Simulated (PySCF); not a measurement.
# GeCl2: a changed input and its effect

System: GeCl2.
Method of run A: RKS PBE-D4/def2-TZVPP, density fitting (PySCF 2.14.0).

The geometry comes from this level: PBE0-D4/def2-TZVP. Text and figures count atoms from 1; the logs count them from 0 in places.

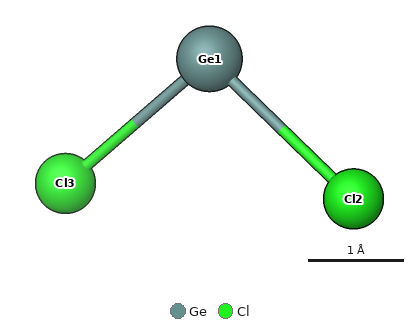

The structure (ball-and-stick view, seen at a tilt; atoms are numbered from 1 in the order of the input). Sticks mark near contacts.

**Input file, run A**
```python
import json, numpy as np
from pyscf import gto, scf, dft, mp, cc
EV, BOHR = 27.211386245988, 0.529177210903
mol = gto.M(atom="""
Ge -1.339141 -0.025572 0.392968
Cl -0.111475 0.072907 2.193573
Cl -0.970238 1.962212 -0.426705
""", basis="def2-tzvpp", charge=0, spin=0, max_memory=7225, verbose=0)
def mean_field(mol, dm=None):
    mf = dft.RKS(mol, xc="pbe").density_fit()
    mf.conv_tol = 1e-9; mf.grids.level = 4
    mf.kernel(dm0=dm)
    if not mf.converged: mf = mf.newton().run(mf.mo_coeff, mf.mo_occ)
    assert mf.converged
    return mf
def d4(mol):
    from pyscf.dispersion.dftd4 import DFTD4Dispersion
    real = gto.M(atom=[(mol.atom_pure_symbol(i), mol.atom_coord(i)) for i in range(3)], unit='B', charge=mol.charge, spin=None, basis='def2-svp', verbose=0)
    r = DFTD4Dispersion(real, xc="pbe", atm=True).get_dispersion(grad=True); return r["energy"], r["gradient"]
def energy_and_gradient(mol, dm=None):
    mf = mean_field(mol, dm); e, g = d4(mol)
    return mf, (mf.e_tot + e) * EV, (mf.nuc_grad_method().kernel()[:3] + g) * EV / BOHR
out = {}
mf = mean_field(mol); e = d4(mol)[0]
out.update(energy=(mf.e_tot + e) * EV, converged=True, dispersion=e * EV)
out['s2'] = mf.spin_square()[0]; out['nelec'] = mol.nelec
print(f"Total energy {out['energy']:.6f} eV, <S^2> {out['s2']:.4f}")
json.dump(out, open("out.json", "w"), default=float)
```

Launched with:
```bash
OMP_NUM_THREADS=4 python run.py
```

Hardware: 4 threads of Intel Xeon, 31 GiB of memory available, shared host.

**Output (run A)**
```
Total energy -81548.169569 eV, <S^2> 0.0000
```

For run B the input was changed thus:
```diff
-    mf = dft.RKS(mol, xc="pbe").density_fit()
+    mf = dft.RKS(mol, xc="pbe0").density_fit()
-    r = DFTD4Dispersion(real, xc="pbe", atm=True).get_dispersion(grad=True); return r["energy"], r["gradient"]
+    r = DFTD4Dispersion(real, xc="pbe0", atm=True).get_dispersion(grad=True); return r["energy"], r["gradient"]
```

What does this change do to the results?

The total energies belong to different models, so their difference says nothing on which is more stable or more accurate. The functional changes from PBE to PBE0.

**Output (run B)**
```
Total energy -81551.409491 eV, <S^2> 0.0000
```

**The two runs side by side**

| quantity | run A | run B |
| --- | --- | --- |
| outcome | converged | converged |
| total energy (hartree) | −2996.839956 | −2996.959021 |
| basis functions | 132 | 132 |
| wall time (shared host) | 2.7 s | 2.5 s |
